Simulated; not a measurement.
**Geometry relaxation, with input and output: Cs**

- system: Cs (Im-3m, 1 atom in the cell)
- method: DFT, PBE, PAW with the program's default frozen-core files, scalar-relativistic, no spin polarisation

The structure was built on a prototype by a generator; it need not be a known phase. It belongs to a series of runs on one base structure; here: bulk cell relaxed. Figures and captions count atoms from 1; the log counts them from 0 in places.

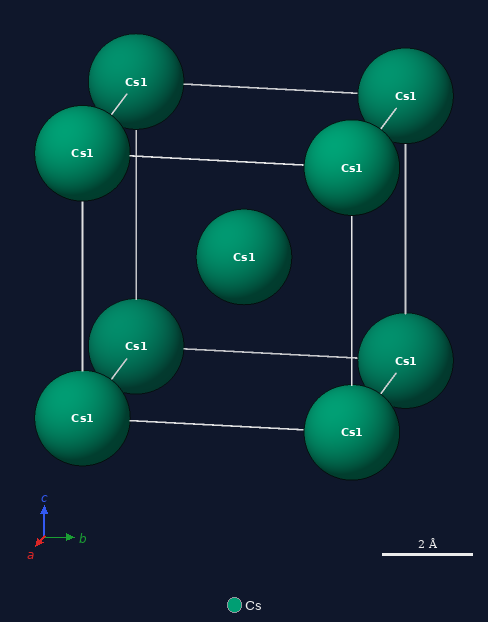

Fig. 1: The starting structure (spheres-only view of the cell 2 times as large as that of the calculation, set on its symmetry axes, seen slightly off an axis; atoms are numbered from 1 in the order of the input). An atom can appear more than once, as a periodic image.

Input file:
```yaml
crystal:
  lattice:
    - [-3.0771560441, 3.0771560441, 3.0771560441]
    - [3.0771560441, -3.0771560441, 3.0771560441]
    - [3.0771560441, 3.0771560441, -3.0771560441]
  atoms:
    - { symbol: Cs, position: [0.0, 0.0, 0.0] }
kpoints:
  mp_grid: { grid: [10, 10, 10] }
scf:
  occupations: { method: fermi_dirac, width: 0.08 }
hamiltonian:
  xc: pbe
  pseudopotentials: { kind: paw }
output:
  forces: true
  stress: true
  write_density: true
  write_potential: true
  elf: true
  volumetric_format: npy
relax:
  f_tol: 0.005
  max_steps: 40
  cell: {}
```

Launch command:
```bash
dft run input.yaml --threads 1 --pin off --max-ram 3584MiB --backend cpu --events-out ev --progress --plain --runs-dir out
```

What the program printed:
```
Engine: dft, x86_64-unknown-linux-gnu
Pseudopotentials: kind: paw
Pseudopotential: Cs, paw, valence charge 9, recommended cutoff 420 eV (normal), Cs.paw
Functional definition: PBE
  parameter kappa = 0.804
  parameter beta = 0.06672455060314922
  exchange = pbe_x(kappa = kappa, mu = beta*pi^2/3)
  correlation = pbe_c(beta = beta)
Crystal: 1 atoms, lattice volume = 116.549 Å³
Basis set: ecut = 420 eV, 2243 PW (Γ), exchange–correlation on 72×72×72 points (8 copies of the dense FFT grid, shifted against one another)
Bands: 9, of which v1, the nominal top of the filled ones, is band 5 counted from 1 (4 counted from 0)
Symmetry: 48 space group operations
Space group: Im-3m (ITA 229), of the structure as read, at distance tolerance 4.9e-5 Å
k-points: 47 of 1000
Non-local potential: Cs, projectors of the file, l = 0: 3, l = 1: 2, l = 2: 2, l = 3: 2
PAW form: soft (Blöchl's): semilocal exchange-correlation on the pseudo side does not see the compensation charge
PAW one-centre angular grid: Cs, 194 points (default); XC on 64 Gauss nodes
Initial density: superposition of atomic densities (neutral atoms: chi_scale 0, normalization atom), corrected by the library's trained network
Initial wavefunctions: pseudopotential atomic-orbital guess
Functional: x = pbe(κ = 0.804, μ = 0.2195149727645171), c = pbe(β = 0.06672455060314922)
SCF iter   1: F=—  HF=-5670.776245 eV  |F-HF|=—  |Δ(HF+E_count)|=         —  Δρ=2.56e-4  dr2=5.38e-5  ethr=1.77e-3  ⟨swp⟩=6.0  Hψ=3531  notcnv=0
preconditioner: auto → Kerker (q_TF=auto, 1.780 Å⁻¹)  [metal: Δε(μ)=0.053 eV  Ē_g=2.683 eV  σ=0.080 eV  W_gap=0.16  n_scr=12 (ndim 8)  ℏωp=3.4 eV  f_vac=0.000  D(μ)=1.42/eV (n_scr^D=12)]
SCF iter   2: F=—  HF=-5670.776565 eV  |F-HF|=—  |Δ(HF+E_count)|=   3.20e-4  Δρ=1.55e-4  dr2=3.77e-5  ethr=5.98e-7  ⟨swp⟩=3.2  Hψ=1163  notcnv=0
SCF iter   3: F=—  HF=-5670.776595 eV  |F-HF|=—  |Δ(HF+E_count)|=   3.06e-5  Δρ=3.87e-5  dr2=3.95e-6  ethr=4.19e-7  ⟨swp⟩=2.6  Hψ=659  notcnv=0
SCF iter   4: F=—  HF=-5670.776595 eV  |F-HF|=—  |Δ(HF+E_count)|=   1.25e-8  Δρ=1.36e-5  dr2=7.18e-7  ethr=4.39e-8  ⟨swp⟩=1.0  Hψ=423  notcnv=0
iter 5 did not close the SCF: its close was put off for the readings that it lacked (scf_convergence_deferred on its scf_iter line)
SCF iter   5: F=-5670.776596 eV  HF=-5670.776595 eV  |F-HF|=5.40e-8  |Δ(HF+E_count)|=   2.16e-7  Δρ=7.29e-6  dr2=8.08e-8  ethr=7.98e-9  ⟨swp⟩=2.4  Hψ=591  notcnv=0
SCF iter   6: F=-5670.776596 eV  HF=-5670.776596 eV  |F-HF|=2.98e-9  |Δ(HF+E_count)|=   6.26e-8  Δρ=1.92e-6  dr2=2.86e-9  ethr=8.97e-10  ⟨swp⟩=5.4  Hψ=2167  notcnv=0
SCF 1 converged in 6 iterations: F = -5670.776596 eV  dr2 = 2.86e-9
  greatest PAW one-centre occupation: 0.930 electrons in one spin orbital (limit 2), on the Cs atom at site 0 (counted from 0), in its partial waves of l = 0
relax step   1: F+E_penalty+E_count = -5670.77659553 eV  Δ(F+E_penalty+E_count) = +0.000e0 eV  max|allowed force component| = 0.000e0 eV/Å  Δτ_max = 0.0000 Å  P = +0.006 GPa  Ω = 116.549 Å³  (6 SCF iters, dr2 threshold 1.00e-7 eV, accepted)
Initial density: handed on by an earlier stage of this run
Initial wavefunctions: pseudopotential atomic-orbital guess (no wavefunctions were taken with the density)
iter 1 solved again at ethr=2.84e-8 eV; its pass at ethr=3.10e-3 eV (dr2=2.55e-6 eV) is discarded
SCF iter   1: F=—  HF=-5670.776596 eV  |F-HF|=—  |Δ(HF+E_count)|=         —  Δρ=1.91e-6  dr2=2.79e-9  ethr=2.84e-8  ⟨swp⟩=3.6  Hψ=5049  notcnv=0
preconditioner: auto → Kerker (q_TF=auto, 1.780 Å⁻¹)  [metal: Δε(μ)=0.052 eV  Ē_g=2.686 eV  σ=0.080 eV  W_gap=0.16  n_scr=12 (ndim 8)  ℏωp=3.4 eV  f_vac=0.000  D(μ)=1.42/eV (n_scr^D=12)]
SCF iter   2: F=—  HF=-5670.776596 eV  |F-HF|=—  |Δ(HF+E_count)|=   2.15e-7  Δρ=1.14e-6  dr2=1.51e-9  ethr=3.10e-11  ⟨swp⟩=2.3  Hψ=642  notcnv=0
SCF iter   3: F=—  HF=-5670.776596 eV  |F-HF|=—  |Δ(HF+E_count)|=   1.65e-9  Δρ=2.27e-7  dr2=1.25e-10  ethr=1.68e-11  ⟨swp⟩=2.6  Hψ=638  notcnv=0
SCF iter   4: F=—  HF=-5670.776596 eV  |F-HF|=—  |Δ(HF+E_count)|=  7.00e-11  Δρ=1.16e-7  dr2=1.75e-11  ethr=1.39e-12  ⟨swp⟩=2.4  Hψ=577  notcnv=0
SCF iter   5: F=-5670.776596 eV  HF=-5670.776596 eV  |F-HF|=9.09e-13  |Δ(HF+E_count)|=  3.64e-12  Δρ=1.32e-8  dr2=1.78e-13  ethr=1.00e-12  ⟨swp⟩=5.6  Hψ=1662  notcnv=0
SCF 2 converged in 5 iterations: F = -5670.776596 eV  dr2 = 1.78e-13
relax step   2: F+E_penalty+E_count = -5670.77659553 eV  Δ(F+E_penalty+E_count) = -5.011e-10 eV  max|allowed force component| = 0.000e0 eV/Å  Δτ_max = 0.0000 Å  P = +0.006 GPa  Ω = 116.549 Å³  stress off target by 6.09e-3 GPa  SCF on the basis re-selected at this cell (its energy is not comparable with the rows above)  (5 SCF iters)
```

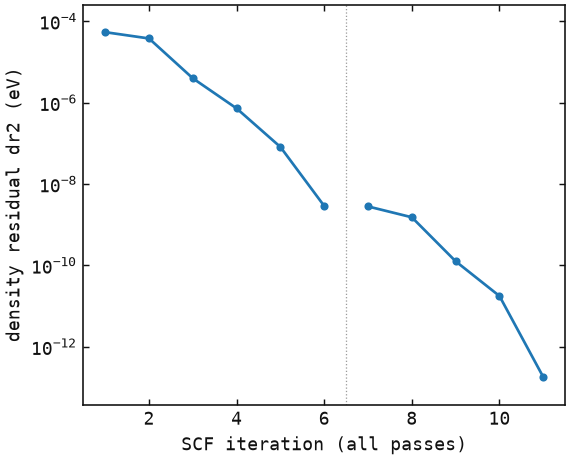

Fig. 2: Convergence of the self-consistent field: density residual dr2 against the SCF iteration. The dotted lines part the SCF passes of the relaxation: geometry steps, rejected trials and re-solves on a re-selected basis. The passes take 6 and 5 iterations.

```
basis re-selected at this cell: Δ(F+E_penalty+E_count) = -5.011e-10 eV, ΔP = -0.000 GPa vs the last step (what re-selecting the basis moved, of the pressure what is left beyond the Pulay correction that the steps carried, after the strain that the cell walked since its last selection, with what the two solves' SCF thresholds leave and, on support functions, any second-order correction that the steps lacked; it is no measure of the basis error at this ecutwfc). This SCF's stress stands 6.09e-3 GPa from its target on what of the cell is left free (relax.cell.stress_tol is 5.00e-2 GPa) and its largest allowed force component is 0.00e0 eV/Å (relax.f_tol is 5.00e-3 eV/Å): within both
SCF converged after 5 iterations
Free energy (F): -5670.776596 eV
Harris-Foulkes:  -5670.776596 eV  (|F-HF|=9.09e-13)
Internal energy: -5670.748112 eV  (E = F + TS)
E sigma→0 (E₀):  -5670.762354 eV
Entropy (-TS):   -0.028484 eV (-28.484 meV/atom)
Fermi energy:    2.170072 eV
--- Per-component energies (eV) ---
  E_band       = -92.705777
  E_kinetic    = 140.728370
  E_local      = -396.129533  (includes V_loc(G=0)·N_el)
  E_nonlocal   = 30.214262
  E_hartree    = 138.905209
  E_xc         = -172.853795
  E_vxc        = -124.511121  (∫ρ·V_xc dr)
  E_paw        = -5066.757071  (= ΣΔE_a)
  E_vpaw       = -20.818165  (= ΣTr[D̂ρ^β])
  E_aug_tail   = -0.000001  (compensation charges beyond the density's cutoff)
  E_ewald      = -344.855552
  E_smearing   = -0.028484  (= −TS)
  E_closure    = 0.000000  (closes the sum)
  Σ components = -5670.776596   (vs F -5670.776596, Δ=0.00e0)
--- Forces (eV/Å), atoms counted from 1 ---
  atom   1  Cs     0.00000000    -0.00000000    -0.00000000
  max |Σ_I F_I| component: 5.09e-31 eV/Å
--- Stress (GPa, compression-positive) ---
        0.006086      -0.000000       0.000000
       -0.000000       0.006086       0.000000
       -0.000000       0.000000       0.006086
  P = ⅓ Tr σ = 0.0061 GPa (0.061 kbar)
--- Band table (eV; the first three rows and the last of 47) ---
  k-point 0: bands = ["-21.6886", "-8.4359", "-8.4359", "-8.4359", "0.5080", "4.6559", "4.6559", "4.6559", "5.5042"]
  k-point 1: bands = ["-21.6880", "-8.4488", "-8.4401", "-8.4359", "0.6170", "4.5371", "4.5458", "4.7635", "5.3331"]
  k-point 2: bands = ["-21.6865", "-8.4823", "-8.4511", "-8.4359", "0.9288", "4.1421", "4.2840", "5.0818", "5.2962"]
  k-point 46: bands = ["-21.6774", "-8.5295", "-8.5295", "-8.5295", "2.8318", "2.8318", "5.1323", "5.1323", "5.1323"]
--- Relaxed structure (1 steps of the walk, 1 accepted, 1 SCFs on fresh bases) ---
  F+E_penalty+E_count = -5670.77659553 eV   max|allowed force component| = 0.000e0 eV/Å   (the final SCF, on the basis selected at the relaxed cell)
  cell:  # Å, volume = 116.5490 Å³
    - [-3.0771560441, 3.0771560441, 3.0771560441]
    - [3.0771560441, -3.0771560441, 3.0771560441]
    - [3.0771560441, 3.0771560441, -3.0771560441]
  atoms:
    - { symbol: Cs, position: [0.0, 0.0, 0.0] }
```

Trajectory as extended XYZ (Å, eV, eV/Å), 2 frames, from step=1 to step=2:
```
1
Lattice="-3.0772 3.0772 3.0772 3.0772 -3.0772 3.0772 3.0772 3.0772 -3.0772" Properties=species:S:1:pos:R:3:forces:R:3 step=1 energy=-5670.77660 pressure_GPa=0.01
Cs    0.0000    0.0000    0.0000    0.0000   0.0000   0.0000
1
Lattice="-3.0772 3.0772 3.0772 3.0772 -3.0772 3.0772 3.0772 3.0772 -3.0772" Properties=species:S:1:pos:R:3:forces:R:3 step=2 energy=-5670.77660 pressure_GPa=0.01
Cs    0.0000    0.0000    0.0000    0.0000   0.0000   0.0000
```

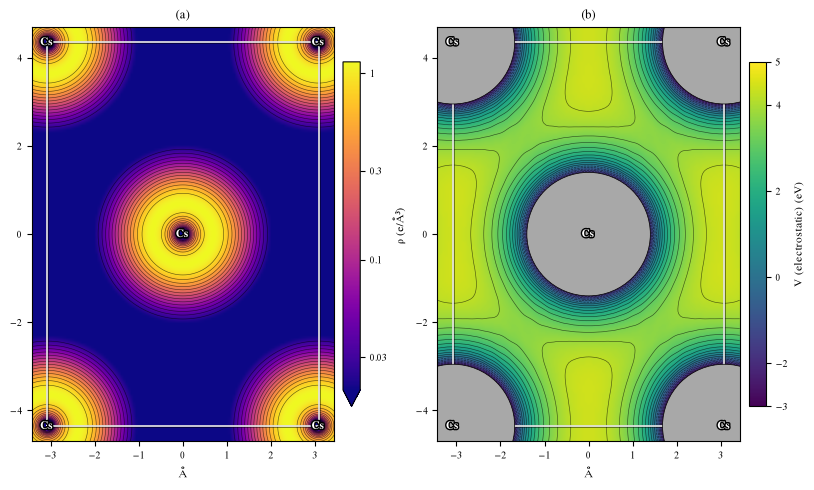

Fig. 3: (a) valence charge density (pseudo); (b) electrostatic potential energy of an electron on the (101) plane of the conventional cell. Grey discs, where drawn, cover atomic cores. Cs–Cs (5.33 Å): ρ is about 0.01 e/Å³ halfway. Away from the nuclei the density in this plane falls to 0.01 e/Å³ at its lowest. Outside the cores the potential energy rises away from the atoms and is highest about 3.2 Å from the nearest atoms; outside the discs it spans about 7 eV, and its zero is arbitrary. In a PAW calculation such maps are meaningful between the atoms, not at the nuclei.

Results in brief:

- outcome: converged
- space group (tolerance 0.01 Å): Im-3m (229)
- electrons treated: 9
- free energy: −5670.7766 eV
- Fermi energy: 2.170 eV
- pressure: 0.01 GPa
- final volume: 116.55 Å³
- largest force (length of the vector) at the end: under 0.001 eV/Å
- final cell: a = 5.330 Å, b = 5.330 Å, c = 5.330 Å, α = 109.47°, β = 109.47°, γ = 109.47°
- hardware: 1 thread of Intel Xeon (Granite Rapids), 192 GiB of memory available, shared host
- wall time: 3.3 s
- peak memory: 0.41 GiB
